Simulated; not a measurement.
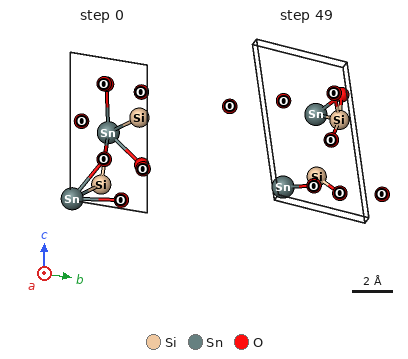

The structure of crystalline SiSnO$_{4}$ (built on the NdInCu4-216 type type) before (left) and after (right) a relaxation, at one scale.

The picture is a ball-and-stick view of the cell of the calculation, reduced to other axes, seen along the a axis. Lengths and directions refer to the drawn axes.

Case: shaken.

Theory: DFT, PBEsol, plane waves, PAW. Settings: plane-wave cutoff 420 eV; k-point mesh 6 × 6 × 6; occupations fermi dirac; smearing width 0.05 eV; no spin polarisation; cell and atoms relaxed; force threshold 0.01 eV/Å; at most 120 steps.

> Describe what moved and what it gained.

The run was cut off at its time limit before the relaxation converged, so the last structure is only a point on the way. After 47 accepted moves (49 points after the start) the energy has fallen by 2847 meV per atom. The largest force component goes from 1.4 to 0.11 eV/Å. Pressure: 3.20 GPa at the start and 0.05 GPa at the end. At 2 points the geometry stayed and the basis and grid were re-selected for the new cell (energy shift of 72.5 meV per atom at most each time). The atom that moves furthest relative to the cell is an O atom (2.89 Å roughly along [1 −1 0]). By element the largest moves are O 2.89 Å, Sn 1.04 Å, Si 0.92 Å. The volume changes by +33.3 %, with a 4.523 → 5.343 Å (+18.1 %), b 4.523 → 5.460 Å (+20.7 %), c 7.749 → 8.460 Å (+9.2 %), α 89.9° → 97.2°, β 73.7° → 66.6°, γ 60.3° → 58.1°. Near-neighbour distances that change, for instance: O–Sn 2.570 → 4.667 Å, O–Sn 2.536 → 4.497 Å, O–Sn 2.619 → 4.341 Å, O–Sn 2.523 → 4.152 Å. New near contacts form: O–Si (2.37 → 1.65 Å), O–Si (2.47 → 1.62 Å), O–Si (2.49 → 1.63 Å), O–Si (2.55 → 1.69 Å). Near contacts open: O–Sn (2.46 → 3.67 Å). Among the angles between lasting bonds that change: Si–Sn–O 61.4° → 134.0°, O–Sn–O 148.6° → 115.9°, Sn–Si–Sn 104.8° → 133.0°. The space group stays P1 (No. 1).

Time and hardware: the PBEsol relaxation behind this (12 atoms in its input) was stopped at its time limit after 19 min of wall time on one NVIDIA H100 GPU, with 2 threads of AMD EPYC 7R13 (Zen 3). The host was shared, and the program was a development build.
